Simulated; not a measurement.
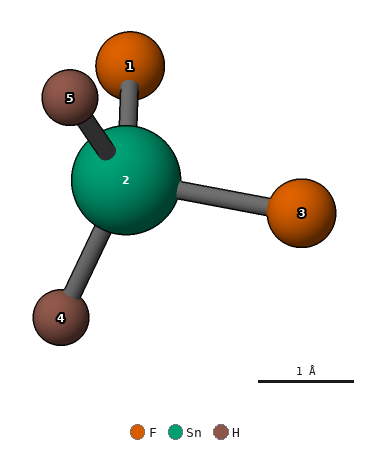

Fig. 1: The starting structure (ball-and-stick view, seen at a tilt; atoms are numbered from 1 in the order of the input). Sticks mark near contacts.

## Geometry relaxation of SnH₂F₂ (charge −1) (part 1 of 2)

System: SnH₂F₂, charge −1, multiplicity 2.
Method: r2SCAN/def2-SVP, UKS, core potentials def2-SVP.

The geometry comes from this level: PBE0-D4/def2-TZVP. Figures and captions count atoms from 1; the log counts them from 0 in places.

Log
```
The last accepted step is kept in runs//last_step.txt (removed where the run ends without a failure and the disk answers)
Functional definition: r2SCAN
  name "r2SCAN"
  parameter k0 = 0.174
  parameter k1 = 0.065
  parameter a1 = 4.9479
  exchange = r2scan_x(k0 = k0, k1 = k1, a1 = a1)
  correlation = r2scan_c
703 factors; their error is unknown
mean field evaluation 1: about -11290.4315 eV, gradient 1.8e1 eV
mean field evaluation 2: about -11287.3107 eV, gradient 3.3e1 eV
mean field evaluation 4: about -11292.4878 eV, gradient 1.7e0 eV
mean field evaluation 8: about -11292.5101 eV, gradient 8.4e-2 eV
mean field evaluation 16: about -11292.4880 eV, gradient 7.0e-4 eV
mean field evaluation 32: about -11292.4813 eV, gradient 1.9e0 eV
mean field evaluation 64: about -11292.4058 eV, gradient 6.5e-1 eV
mean field -11292.53132393 eV, -414.9928718018 hartree, gradient 2.1e-6 eV, S^2 0.754268; 12 other end points of the search recorded, 0 dependent functions left out
the calculation of the forces begins
reference -11292.53133984 eV, -414.9928723866 hartree; 22, 21 occupied and 42, 43 virtual orbitals, 703 factors
relax step   1: F+E_penalty+E_count = -11292.53132393 eV  Δ(F+E_penalty+E_count) = +0.000e0 eV  max|allowed force component| = 3.473e0 eV/Å  Δτ_max = 0.0000 Å  (229 SCF iters, accepted)
these checks for a lower state are left out or cut short: starts, cluster_reference, orbital_swaps, neighbouring_geometries, increment
703 factors; their error is unknown
mean field -11293.21126323 eV, -415.0178591101 hartree, gradient 1.1e-5 eV, S^2 0.755276; 1 other end points of the search recorded, 0 dependent functions left out
[... from here on the field's lines of each further geometry are left out, up to the last ...]
relax step   2: F+E_penalty+E_count = -11293.21126323 eV  Δ(F+E_penalty+E_count) = -6.799e-1 eV  max|allowed force component| = 2.254e-1 eV/Å  Δτ_max = 0.1995 Å  (65 SCF iters, accepted)
relax step   3: F+E_penalty+E_count = -11293.24171939 eV  Δ(F+E_penalty+E_count) = -3.046e-2 eV  max|allowed force component| = 2.118e-1 eV/Å  Δτ_max = 0.1247 Å  (35 SCF iters, accepted)
relax step   4: F+E_penalty+E_count = -11293.25000000 eV  Δ(F+E_penalty+E_count) = -8.281e-3 eV  max|allowed force component| = 1.544e-1 eV/Å  Δτ_max = 0.0393 Å  (36 SCF iters, accepted)
relax step   5: F+E_penalty+E_count = -11293.32221716 eV  Δ(F+E_penalty+E_count) = -7.222e-2 eV  max|allowed force component| = 1.341e0 eV/Å  Δτ_max = 0.0560 Å  (41 SCF iters, accepted)
relax step   6: F+E_penalty+E_count = -11294.12977192 eV  Δ(F+E_penalty+E_count) = -8.076e-1 eV  max|allowed force component| = 9.200e-1 eV/Å  Δτ_max = 0.1956 Å  (36 SCF iters, accepted)
relax step   7: F+E_penalty+E_count = -11294.21567232 eV  Δ(F+E_penalty+E_count) = -8.590e-2 eV  max|allowed force component| = 1.037e0 eV/Å  Δτ_max = 0.1950 Å  (37 SCF iters, accepted)
relax step   8: F+E_penalty+E_count = -11294.25333591 eV  Δ(F+E_penalty+E_count) = -3.766e-2 eV  max|allowed force component| = 7.237e-1 eV/Å  Δτ_max = 0.1901 Å  (34 SCF iters, accepted)
relax step   9: F+E_penalty+E_count = -11294.35743330 eV  Δ(F+E_penalty+E_count) = -1.041e-1 eV  max|allowed force component| = 3.865e-1 eV/Å  Δτ_max = 0.1945 Å  (36 SCF iters, accepted)
relax step  10: F+E_penalty+E_count = -11294.37484436 eV  Δ(F+E_penalty+E_count) = -1.741e-2 eV  max|allowed force component| = 3.650e-2 eV/Å  Δτ_max = 0.0522 Å  (34 SCF iters, accepted)
relax step  11: F+E_penalty+E_count = -11294.37671577 eV  Δ(F+E_penalty+E_count) = -1.871e-3 eV  max|allowed force component| = 2.773e-2 eV/Å  Δτ_max = 0.0253 Å  (33 SCF iters, accepted)
relax step  12: F+E_penalty+E_count = -11294.37707274 eV  Δ(F+E_penalty+E_count) = -3.570e-4 eV  max|allowed force component| = 6.563e-2 eV/Å  Δτ_max = 0.0239 Å  (33 SCF iters, accepted)
relax step  13: F+E_penalty+E_count = -11294.37788458 eV  Δ(F+E_penalty+E_count) = -8.118e-4 eV  max|allowed force component| = 3.405e-3 eV/Å  Δτ_max = 0.0183 Å  (32 SCF iters, accepted)
relax step  14: F+E_penalty+E_count = -11294.37809579 eV  Δ(F+E_penalty+E_count) = -2.112e-4 eV  max|allowed force component| = 7.159e-3 eV/Å  Δτ_max = 0.0249 Å  (31 SCF iters, accepted)
relax step  15: F+E_penalty+E_count = -11294.37871231 eV  Δ(F+E_penalty+E_count) = -6.165e-4 eV  max|allowed force component| = 1.839e-2 eV/Å  Δτ_max = 0.0250 Å  (31 SCF iters, accepted)
relax step  16: F+E_penalty+E_count = -11294.37882453 eV  Δ(F+E_penalty+E_count) = -1.122e-4 eV  max|allowed force component| = 1.223e-2 eV/Å  Δτ_max = 0.0052 Å  (27 SCF iters, accepted)
relax step  17: F+E_penalty+E_count = -11294.37964551 eV  Δ(F+E_penalty+E_count) = -8.210e-4 eV  max|allowed force component| = 6.435e-2 eV/Å  Δτ_max = 0.0293 Å  (33 SCF iters, accepted)
relax step  18: F+E_penalty+E_count = -11294.39647399 eV  Δ(F+E_penalty+E_count) = -1.683e-2 eV  max|allowed force component| = 3.761e-1 eV/Å  Δτ_max = 0.1951 Å  (36 SCF iters, accepted)
relax step  19: F+E_penalty+E_count = -11294.41114013 eV  Δ(F+E_penalty+E_count) = -1.467e-2 eV  max|allowed force component| = 3.787e-1 eV/Å  Δτ_max = 0.0795 Å  (34 SCF iters, accepted)
relax step  20: F+E_penalty+E_count = -11294.42527217 eV  Δ(F+E_penalty+E_count) = -1.413e-2 eV  max|allowed force component| = 3.594e-1 eV/Å  Δτ_max = 0.1977 Å  (37 SCF iters, accepted)
relax step  21: F+E_penalty+E_count = -11294.40111158 eV  Δ(F+E_penalty+E_count) = +2.416e-2 eV  max|allowed force component| = 5.771e-1 eV/Å  Δτ_max = 0.1700 Å  (32 SCF iters, rejected (line search))
relax step  22: F+E_penalty+E_count = -11294.44295336 eV  Δ(F+E_penalty+E_count) = -1.768e-2 eV  max|allowed force component| = 1.643e-1 eV/Å  Δτ_max = 0.0587 Å  (32 SCF iters, accepted)
relax step  23: F+E_penalty+E_count = -11294.44431419 eV  Δ(F+E_penalty+E_count) = -1.361e-3 eV  max|allowed force component| = 8.985e-2 eV/Å  Δτ_max = 0.0354 Å  (33 SCF iters, accepted)
relax step  24: F+E_penalty+E_count = -11294.44504333 eV  Δ(F+E_penalty+E_count) = -7.291e-4 eV  max|allowed force component| = 1.148e-2 eV/Å  Δτ_max = 0.0187 Å  (34 SCF iters, accepted)
the calculation of the forces begins
reference -11294.44507622 eV, -415.0632009013 hartree; 22, 21 occupied and 42, 43 virtual orbitals, 703 factors
relax step  25: F+E_penalty+E_count = -11294.44506334 eV  Δ(F+E_penalty+E_count) = -2.001e-5 eV  max|allowed force component| = 9.987e-3 eV/Å  Δτ_max = 0.0052 Å  (28 SCF iters, accepted)
703 factors; their error is unknown
mean field evaluation 256: about -11292.8095 eV, gradient 1.6e1 eV
```

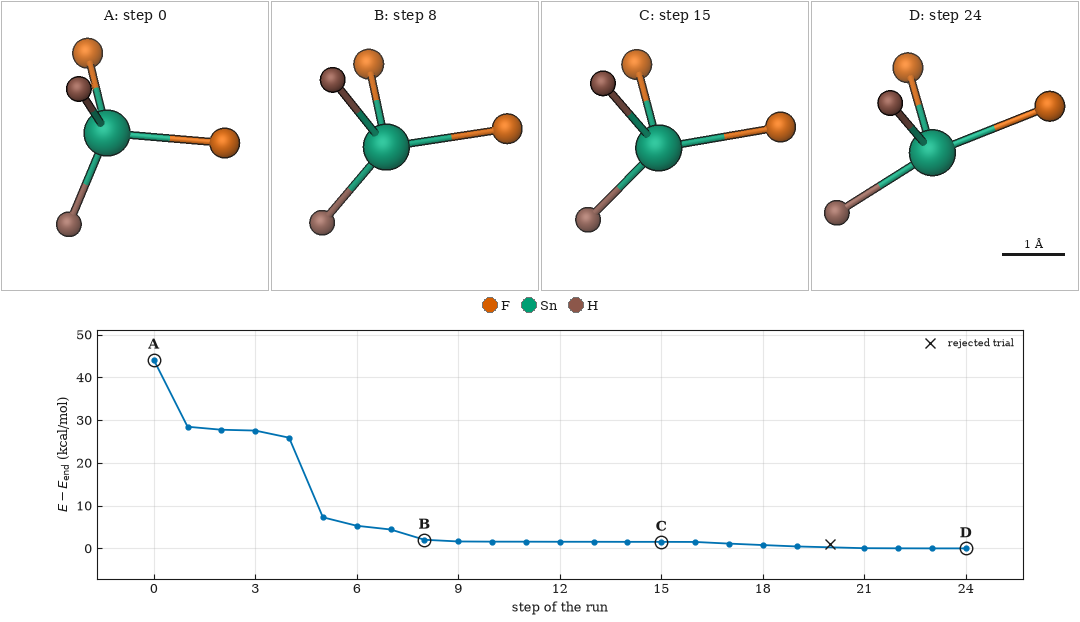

Fig. 2: Frames of the relaxation (ball-and-stick view, seen at a tilt) above the curves, on which the letters mark them (the first geometry is step 0 here and step 1 in the log).

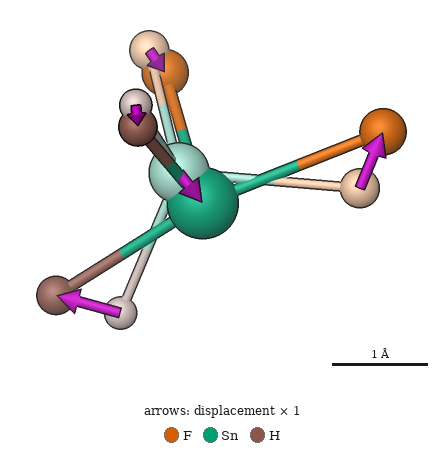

Fig. 3: Start (faint) and end (solid) with the displacements as pink arrows, at true length (ball-and-stick view, seen at a tilt). The two geometries are laid on each other by the best rigid fit. The energy falls by 44.1 kcal/mol in 24 geometry steps. The largest force component goes from 3.5 to 0.01 eV/Å. The line search rejected the trial step at point 20 (counted from 0) and went back. The largest move after the best rigid fit is that of H4, 0.70 Å. Largest moves by element: H 0.70 Å, F 0.65 Å, Sn 0.40 Å. Among the contacts that change: Sn2–H4 1.692 → 1.899 Å, Sn2–F3 1.909 → 2.045 Å, Sn2–H5 1.692 → 1.788 Å, F1–Sn2 1.909 → 1.993 Å. Among the angles that change: F3–Sn2–H4 107.1° → 163.7°, H4–Sn2–H5 123.6° → 98.3°, F1–Sn2–H4 107.1° → 89.8°. (Atoms are counted from 1 in the order of the input.)

```
mean field -11294.44506334 eV, -415.0632004280 hartree, gradient 1.9e-5 eV, S^2 0.756925; 1 other end points of the search recorded, 0 dependent functions left out
the calculation of the forces begins
reference -11294.44507622 eV, -415.0632009013 hartree; 22, 21 occupied and 42, 43 virtual orbitals, 703 factors
Total energy: -11294.44507622 eV, -415.0632009013 hartree
Atom 0 at    -0.584535    -0.432145     1.488907 Å, force     0.000908    -0.004051     0.002218 eV/Å
Atom 1 at    -0.100704    -0.077448    -0.411879 Å, force     0.002749     0.002118    -0.009987 eV/Å
Atom 2 at    -1.249595     1.612661    -0.333455 Å, force    -0.000627     0.003336     0.001704 eV/Å
Atom 3 at     0.488428    -1.874182    -0.590927 Å, force     0.000470     0.000818     0.005779 eV/Å
Atom 4 at     1.496406     0.697313    -0.193946 Å, force    -0.003500    -0.002221     0.000285 eV/Å
Dipole moment:     0.092658    -0.103049    -0.374640 e Å
```

Trajectory as extended XYZ (Å, eV, eV/Å), 25 frames, from step=1 to step=25
```
5
Properties=species:S:1:pos:R:3:forces:R:3 step=1 energy=-11292.53132
F    -0.3435   -0.3563    1.7414   -1.5018   0.3420   2.1519
Sn    0.1289   -0.0732   -0.0862    3.4734  -1.7071  -2.2786
F    -1.2312    1.1107   -0.7124   -2.1841   1.4698   0.2654
H    -0.0874   -1.5471   -0.8891   -0.0215  -0.2314  -0.1302
H     1.5832    0.7921   -0.0950    0.2341   0.1267  -0.0086
5
Properties=species:S:1:pos:R:3:forces:R:3 step=2 energy=-11293.21126
F    -0.4974   -0.2344    1.7062   -0.2036   0.1501  -0.0137
Sn    0.2497   -0.1326   -0.1655    0.0754  -0.0356  -0.0538
F    -1.3056    1.1011   -0.5275   -0.1184   0.0081   0.2254
H    -0.0638   -1.6158   -0.9386    0.1557  -0.0160  -0.0636
H     1.6671    0.8079   -0.1158    0.0909  -0.1066  -0.0943
5
Properties=species:S:1:pos:R:3:forces:R:3 step=3 energy=-11293.24172
F    -0.5951   -0.1595    1.6909    0.1517  -0.1016  -0.0199
Sn    0.2362   -0.1256   -0.1576   -0.2118   0.1164   0.1027
F    -1.3580    1.1001   -0.4144    0.0902  -0.0179  -0.1370
H     0.0497   -1.6117   -0.9764   -0.0255  -0.0130   0.0222
H     1.7171    0.7230   -0.1838   -0.0046   0.0162   0.0321
5
Properties=species:S:1:pos:R:3:forces:R:3 step=4 energy=-11293.25000
F    -0.5654   -0.1837    1.6997    0.0484  -0.0166  -0.0530
Sn    0.2305   -0.1214   -0.1581   -0.0669   0.1002  -0.1544
F    -1.3500    1.1064   -0.4497   -0.0296   0.0065   0.0430
H     0.0288   -1.6119   -0.9652    0.0234  -0.0459   0.0819
H     1.7061    0.7367   -0.1679    0.0247  -0.0442   0.0825
5
Properties=species:S:1:pos:R:3:forces:R:3 step=5 energy=-11293.32222
F    -0.5190   -0.2127    1.6876    0.2988  -0.1303  -0.2447
Sn    0.2155   -0.1009   -0.1870   -0.5170   0.8244  -1.3408
F    -1.3621    1.1249   -0.4790   -0.4423   0.2033   0.3316
H     0.0134   -1.6249   -0.9328    0.1975  -0.6345   0.5638
H     1.7021    0.7397   -0.1301    0.4629  -0.2628   0.6900
5
Properties=species:S:1:pos:R:3:forces:R:3 step=6 energy=-11294.12977
F    -0.3610   -0.3000    1.6124    0.2050   0.0517  -0.5833
Sn    0.1523   -0.0074   -0.3293   -0.4779   0.6054  -0.7779
F    -1.4420    1.2049   -0.5463   -0.4691   0.2174   0.3465
H    -0.0138   -1.6957   -0.7998    0.0262  -0.9200   0.3435
H     1.7145    0.7244    0.0217    0.7158   0.0456   0.6713
```

The run behind this (5 atoms in its input) needed 69 s (wall time) on one thread of Intel Xeon 6975P-C (Granite Rapids). The command was `dft run input.yaml --threads 1 --pin off --max-ram 3480MiB --events-out events.jsonl --progress --plain --runs-dir runs`. The host was shared with other jobs. The program was a development build.
